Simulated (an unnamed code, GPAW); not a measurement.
# Geometry or basis: what sets the conductance of ethane-1,2-diamine between two Au chains, part 2 of 4

How well does ethane-1,2-diamine between two Au chains conduct once its atoms have relaxed, and how much do cheaper levels lose?

GPAW 26.7.0 and the unnamed code; unnamed-code plane waves; relaxation of the junction with the lead ends held (the session's first sound run).

So far. Step 2 (Relaxing the atoms): The relaxation lowered the energy of the cell by 1.29 eV.

**3. Plane-wave reference (PBE)**

Plane waves give the reference curve, free of the bias of atom-centred orbitals.

This step: unnamed-code plane waves; Landauer transmission by layers, zero bias (unnamed code).

Input file input.yaml:

```yaml
crystal:
  lattice:
    - [9.0599699127, 0.0, 0.0]
    - [0.0, 9.0, 0.0]
    - [0.0, 0.0, 35.9293290051]
  atoms:
    - { symbol: Au, position: [0.5, 0.5, 0.0361821397] }
    - { symbol: Au, position: [0.5, 0.5, 0.108546419] }
    - { symbol: Au, position: [0.5, 0.5, 0.1809106983] }
    - { symbol: Au, position: [0.5, 0.5, 0.2532749776] }
    - { symbol: Au, position: [0.6142657586, 0.501610514, 0.321102959] }
    - { symbol: Au, position: [0.5294929064, 0.4901899032, 0.3889473497] }
    - { symbol: "N", position: [0.4512029598, 0.4760055686, 0.4483859343] }
    - { symbol: H, position: [0.369200419, 0.5542579671, 0.4491403413] }
    - { symbol: H, position: [0.3999312444, 0.3746445212, 0.4488897214] }
    - { symbol: H, position: [0.6038237473, 0.6011792625, 0.4791504821] }
    - { symbol: H, position: [0.6363164527, 0.4075147593, 0.4789452158] }
    - { symbol: C, position: [0.5494964107, 0.4923154856, 0.4812849943] }
    - { symbol: C, position: [0.4684414352, 0.4778938276, 0.5189953869] }
    - { symbol: H, position: [0.3806861369, 0.5616923742, 0.521162389] }
    - { symbol: H, position: [0.4152506931, 0.3685544193, 0.5212394151] }
    - { symbol: H, position: [0.6487818024, 0.4185707193, 0.5514553533] }
    - { symbol: H, position: [0.6157673729, 0.597712954, 0.5515955826] }
    - { symbol: "N", position: [0.5658407771, 0.4957262297, 0.5520143588] }
    - { symbol: Au, position: [0.4844150135, 0.4793411042, 0.6111134171] }
    - { symbol: Au, position: [0.3972332246, 0.4562996574, 0.678588785] }
    - { symbol: Au, position: [0.5, 0.5, 0.7467250224] }
    - { symbol: Au, position: [0.5, 0.5, 0.8190893017] }
    - { symbol: Au, position: [0.5, 0.5, 0.891453581] }
    - { symbol: Au, position: [0.5, 0.5, 0.9638178603] }
kpoints:
  mp_grid: { grid: [1, 1, 2] }
hamiltonian:
  xc: pbe
scf:
  occupations: { method: fermi_dirac, width: 0.1 }
output:
  transmission:
    leads: [[0, 1]]
    e_range: [-2, 2]
    de: 0.025
    kmesh: [1, 1]
    reduced_basis: true
  write_potential: true
  write_density: true
  volumetric_format: npy
```

Started as:

```bash
> dft run input.yaml --threads 4 --pin off --max-ram 8192MiB --backend cpu --events-out ev --progress --plain --runs-dir out
```

Numbers of over 12 decimals in the logs are rounded to 6 here.

The log of the run:

```text
[...]
Crystal: 24 atoms, lattice volume = 2929.668 Å³
Basis set: ecut = 420 eV, 57221 PW (Γ)
Bands: 153, of which v1, the nominal top of the filled ones, is band 127 counted from 1 (126 counted from 0)
Symmetry: 1 space group operations
[...]
k-points: 2
[...]
SCF iter   1: F=—  HF=-159175.269635 eV  |F-HF|=—  |Δ(HF+E_count)|=         —  Δρ=3.77e-3  dr2=4.27e0  ethr=1.77e-3  ⟨swp⟩=8.5  Hψ=1378  notcnv=0  defer=5
[...]
SCF iter  12: F=-159174.675504 eV  HF=-159174.675504 eV  |F-HF|=3.00e-8  |Δ(HF+E_count)|=   9.74e-8  Δρ=8.28e-7  dr2=4.83e-8  ethr=3.94e-11  ⟨swp⟩=16.5  Hψ=1667  notcnv=0
SCF 1 converged in 12 iterations: F = -159174.675504 eV  dr2 = 4.83e-8
[...]
transmission: 46 of 276 steps passed
transmission: 92 of 276 steps passed
[...]
transmission: 276 of 276 steps passed
WARN: The output density's exchange-correlation potential varies sharply where the density is thin. Do not read a vacuum level from v_tot or v_xc, or from such a field of the output density. On a cell that repeats whose density bears no net charge and no dipole along the vacuum's axis use v_es (v_loc + v_h of the components); under efield.dipole_correction with no amplitude use v_es + v_field, which holds any externa [...]
SCF converged after 12 iterations
Free energy (F): -159174.675504 eV
[...]
Internal energy: -159174.311029 eV  (E = F + TS)
E sigma→0 (E₀):  -159174.493266 eV
Entropy (-TS):   -0.364474 eV (-15.186 meV/atom)
Fermi energy:    -3.542765 eV
[...]
--- Band table (eV) ---
  k-point 0: bands = [... 123 lower, -3.9492, -3.8120, -3.7688, -3.7474, -3.4575, -2.7624, -1.9078, -1.3512, ... 22 higher]
  k-point 1: bands = [... 123 lower, -3.9372, -3.8097, -3.7701, -3.7474, -3.4804, -2.7204, -1.9787, -1.3516, ... 22 higher]
--- Transmission ---
  basis      : 721 plane waves across, 46 finite elements along
  points     : 1, standing for a mesh of 1 x 1
  filling    : by the input's occupations and mesh, since the crystals that have channels conduct as metals do. If one of these is a semiconductor, that mesh has misplaced its level
  energies   : 161 from -2.000000 to 2.000000 eV about the Fermi level, 0.025000 eV apart; the leads are filled to 0.000000 eV, and channels, transmission and decay are at 0.000000 eV
  crystal 0  : Au1, at the sites [0, 1], period 2.6000 Å, over 20.80 Å; its Hamiltonian steps by up to 28.4 meV: too much for a lead, lay more layers or, if its atoms are ordered, name the step of that order
    offset         : up to 0.0000 Å between an atom of the period and one for which it stands
    filled         : 104.0 meV over the level at which it is neutral
    channels       : 1.000000e0 a spin
    conductance    : 9.7027e13 S/m² at 300 K; may be off by some 0.0 % by where its bands' edges are placed, 71.3 % from the distance to neutral
  junction   : crystal 0 to crystal 0, 0.70 to 34.03 Å
    transmission   : 3.909999e-3 a spin
    error estimate : 1.181462e-7 a spin from the reduction of the transverse basis, at the most 1.210881e-4 at -1.400000 eV
    conductance    : 3.7301e11 S/m² at 300 K (3.7347e11 on every other energy)
    error estimate : 0.1 % from the energy spacing and 0.0 % from band edges of the leads and from resonances (wavevectors taken as independent; lower de), 0.0 % from the reduction of the transverse basis, 2.5 % from the steps of its leads' Hamiltonians or their offsets (lay more layers), 10.1 % from the distance to neutral
    resistance     : 2.6706e0 Ω µm² beyond half of each lead's own
```

It took 4.2 min on 4 threads of Arm Neoverse N1, shared host; peak memory 4.2 GiB.

This step gave:

| Quantity | Value |
| --- | --- |
| free energy | -159174.6755 eV |
| lead level | 0 eV from the Fermi level |
| transmission at the Fermi level (one spin) | 0.003910 |
| open channels of the lead at the Fermi level (one spin) | 1 |
| step of the potential along the lead | 28.4 meV |
| offset of the lead | 0 Å |
| filling of the lead less its bulk value, in size | 104 meV |
| conductance | 0.003926 G₀ |

One spin. Transmission, zone mean against energy, zero at the Fermi level:

| energy (eV) | transmission, zone mean |
| --- | --- |
| -2.000 | 0.0643 |
| -1.800 | 0.0593 |
| -1.675 | 0.0939 |
| -1.600 | 0.00978 |
| -1.400 | 0.164 |
| -1.200 | 0.00706 |
| -1.075 | 0.0997 |
| -1.000 | 0.0373 |
| -0.800 | 0.00945 |
| -0.600 | 0.00584 |
| -0.400 | 0.00459 |
| -0.200 | 0.00566 |
| 0.000 | 0.00391 |
| 0.200 | 0.00384 |
| 0.400 | 0.00421 |
| 0.600 | 0.00502 |
| 0.800 | 0.00639 |
| 1.000 | 0.00860 |
| 1.200 | 0.0120 |
| 1.400 | 0.0171 |
| 1.600 | 0.0237 |
| 1.800 | 0.0285 |
| 1.825 | 0.0286 |
| 2.000 | 0.0210 |

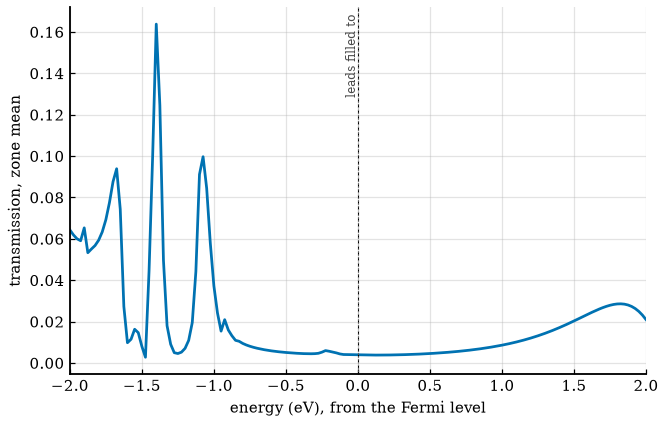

Transmission, zone mean against energy.

One spin. The open channels, zone mean by energy, zero at the Fermi level:

| energy (eV) | open channels, zone mean |
| --- | --- |
| -2.000 | 3 |
| -1.800 | 3 |
| -1.600 | 3 |
| -1.400 | 5 |
| -1.200 | 5 |
| -1.000 | 6 |
| -0.800 | 4 |
| -0.600 | 4 |
| -0.400 | 4 |
| -0.200 | 3 |
| 0.000 | 1 |
| 0.200 | 1 |
| 0.400 | 1 |
| 0.600 | 1 |
| 0.800 | 1 |
| 1.000 | 1 |
| 1.200 | 1 |
| 1.400 | 1 |
| 1.600 | 1 |
| 1.800 | 1 |
| 2.000 | 1 |

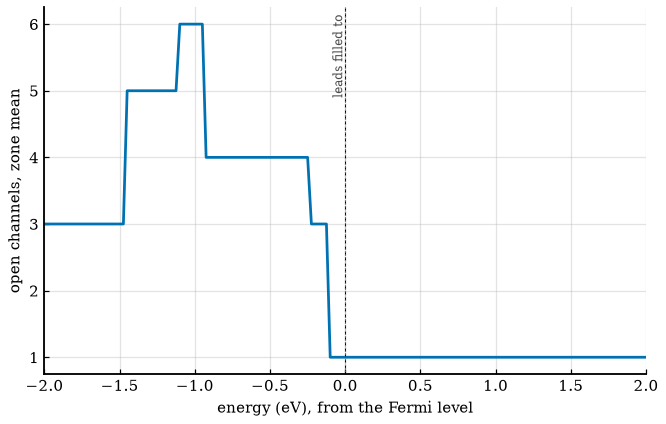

Open channels, zone mean against energy.

Crystal 0, spin -, k parallel (0, 0); distinct values, listed up to 1.5 1/Å. Table of Im kz of the slowest decaying states by energy, zero at the Fermi level:

| energy (eV) | decay 1 (Å⁻¹) | decay 2 (Å⁻¹) | decay 3 (Å⁻¹) | decay 4 (Å⁻¹) |
| --- | --- | --- | --- | --- |
| -2.000 | 0.621 | 0.704 | 0.705 | 1.45 |
| -1.500 | 0.188 | 0.189 | 0.417 | 1.40 |
| -1.000 | 1.36 | 1.36 | 1.36 | 1.47 |
| -0.500 | 0.596 | 0.596 | 1.31 | 1.31 |
| 0.000 | 0.123 | 0.125 | 0.254 | 0.792 |
| 0.500 | 0.263 | 0.264 | 0.439 | 0.908 |
| 1.000 | 0.327 | 0.327 | 0.550 | 0.988 |
| 1.500 | 0.359 | 0.359 | 0.627 | 1.05 |
| 2.000 | 0.369 | 0.369 | 0.683 | 1.02 |

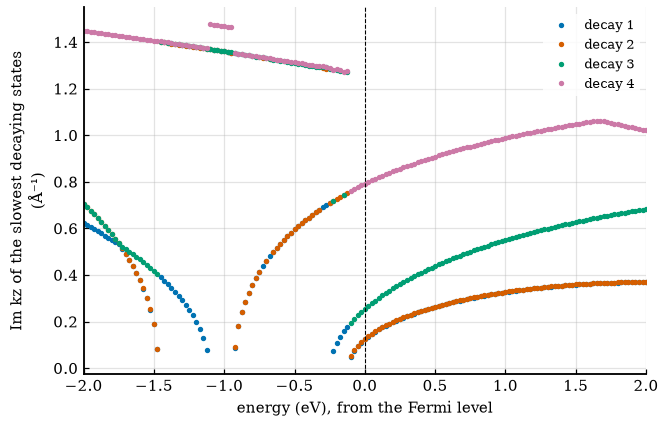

Im kz of the slowest decaying states, plotted against energy.

Crystal 0, spin -, k parallel (0, 0). The Re kz of states that move upwards by energy, zero at the Fermi level:

| energy (eV) | channel 1 (Å⁻¹) | channel 2 (Å⁻¹) | channel 3 (Å⁻¹) | channel 4 (Å⁻¹) | channel 5 (Å⁻¹) | channel 6 (Å⁻¹) |
| --- | --- | --- | --- | --- | --- | --- |
| -2.0000 | -0.692 | -0.691 | 0.643 | - | - | - |
| -1.7500 | -0.613 | -0.612 | 0.678 | - | - | - |
| -1.5000 | -0.539 | -0.538 | 0.716 | - | - | - |
| -1.2500 | -0.467 | -0.467 | 0.543 | 0.544 | 0.757 | - |
| -1.0000 | -0.396 | -0.396 | 0.227 | 0.806 | 0.936 | 0.937 |
| -0.7500 | -0.323 | -0.322 | 0.407 | 0.868 | - | - |
| -0.5000 | -0.242 | -0.241 | 0.524 | 0.959 | - | - |
| -0.2500 | -0.138 | -0.136 | 0.609 | 1.17 | - | - |
| 0.0000 | 0.674 | - | - | - | - | - |
| 0.2500 | 0.724 | - | - | - | - | - |
| 0.5000 | 0.764 | - | - | - | - | - |
| 0.7500 | 0.798 | - | - | - | - | - |
| 1.0000 | 0.829 | - | - | - | - | - |
| 1.2500 | 0.857 | - | - | - | - | - |
| 1.5000 | 0.883 | - | - | - | - | - |
| 1.7500 | 0.908 | - | - | - | - | - |
| 2.0000 | 0.932 | - | - | - | - | - |

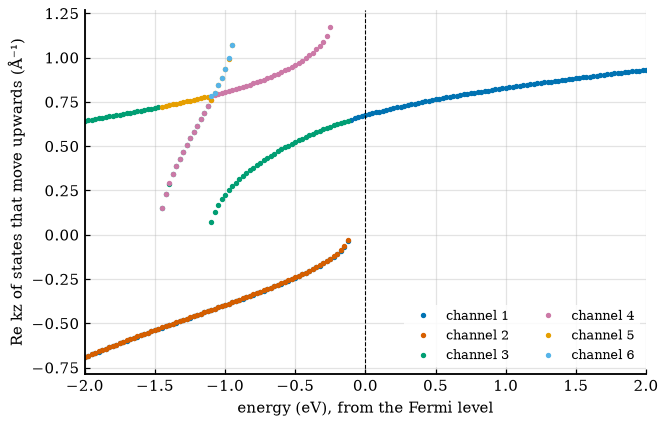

Re kz of states that move upwards, plotted against energy.

The electrostatic potential energy of an electron (with the applied field's), less the Fermi level, planar mean oscillates, so the rows of the table below give means over windows of 2 Å about each position, cut where the curve ends. Its first 14 maxima inside the range that stand out by 2 % of the span (Å: eV): 2.7: 6.03, 5.2: 5.98, 7.8: 5.88, 10.2: 5.40, 12.7: 4.97, 15.1: 3.78, 16.7: 2.37, 18.0: 2.56, 19.2: 2.38, 20.8: 3.77, 23.2: 4.95, 25.7: 5.40, 28.1: 5.88, 30.8: 5.98. Its first 14 minima: 1.3: 4.43, 3.8: 4.41, 6.5: 4.36, 9.2: 4.10, 11.5: 3.72, 14.0: 2.88, 16.1: 1.72, 17.3: 1.43, 18.6: 1.44, 19.8: 1.71, 21.9: 2.87, 24.4: 3.71, 26.8: 4.10, 29.4: 4.36.

Table of electrostatic potential energy of an electron (with the applied field's), less the Fermi level, planar mean by z; means over each step:

| z (Å) | electrostatic potential energy of an electron (with the applied field's), less the Fermi level, planar mean (eV) |
| --- | --- |
| 0 | 5.47 |
| 2 | 5.28 |
| 4 | 5.00 |
| 6 | 5.10 |
| 8 | 5.26 |
| 10 | 4.80 |
| 12 | 4.30 |
| 14 | 3.46 |
| 16 | 2.61 |
| 18 | 1.92 |
| 20 | 2.66 |
| 22 | 3.48 |
| 24 | 4.27 |
| 26 | 4.80 |
| 28 | 5.29 |
| 30 | 5.14 |
| 32 | 5.00 |
| 34 | 5.24 |

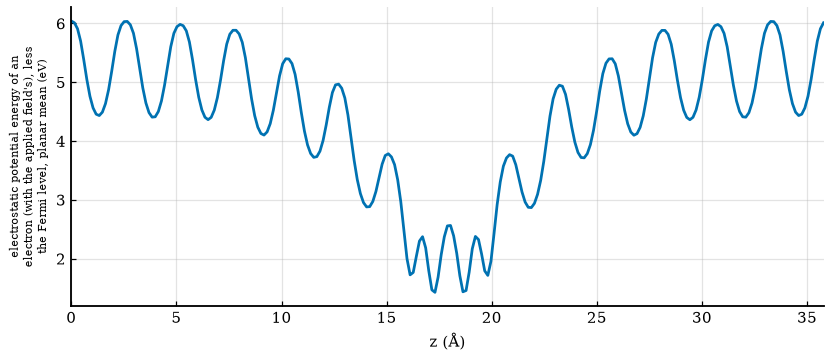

Electrostatic potential energy of an electron (with the applied field's), less the Fermi level, planar mean against z.

The valence density, planar mean oscillates, so the rows of the table below give means over windows of 5 Å about each position, cut where the curve ends. Its first 14 maxima inside the range that stand out by 2 % of the span (Å: e/Å³): 1.3: 0.210, 3.8: 0.208, 6.5: 0.210, 9.2: 0.208, 11.5: 0.211, 14.0: 0.208, 16.1: 0.0847, 17.2: 0.0693, 18.8: 0.0694, 19.8: 0.0848, 22.0: 0.208, 24.4: 0.211, 26.8: 0.208, 29.4: 0.210. Its first 14 minima: 2.7: 0.0153, 5.2: 0.0149, 7.8: 0.0155, 10.3: 0.0179, 12.7: 0.0202, 15.2: 0.0183, 16.7: 0.0543, 18.0: 0.0392, 19.2: 0.0537, 20.8: 0.0188, 23.2: 0.0206, 25.6: 0.0176, 28.1: 0.0155, 30.8: 0.0149.

Valence density, planar mean against z; means over each step:

| z (Å) | valence density, planar mean (e/Å³) |
| --- | --- |
| 0 | 0.0926 |
| 5 | 0.0925 |
| 10 | 0.0934 |
| 15 | 0.0749 |
| 20 | 0.0768 |
| 25 | 0.0956 |
| 30 | 0.0897 |
| 35 | 0.0812 |

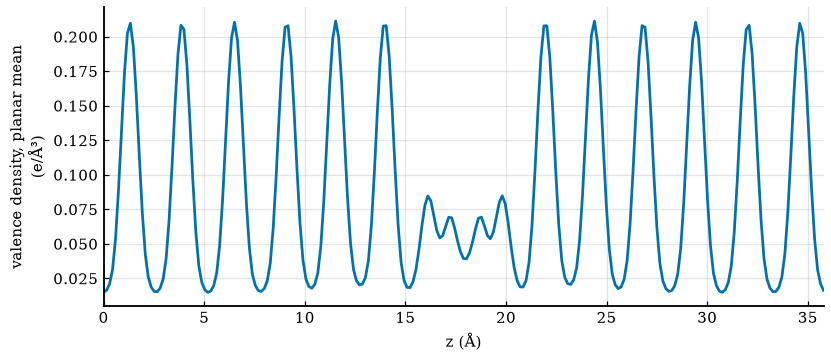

Valence density, planar mean, plotted against z.

The largest of the program's own error estimates on the conductance is 10 %. T at the Fermi level is 0.00391; the potential still steps by 28.4 meV from one lead period to the next, more than the program accepts for a lead, so the cell is too short for a firm reference, and the program's own error estimates apply.

(Continued in part 3 of 4.)

[Logs are printed without paths, hosts, clocks, repeated set-up lines and the standing remarks that a program may print on its own settings, such as how far it seeks lower states.]

[Hosts, paths, dates, database ids (printed as entryN), source tags and the programs' standing remarks are cut or masked in the printed files.]
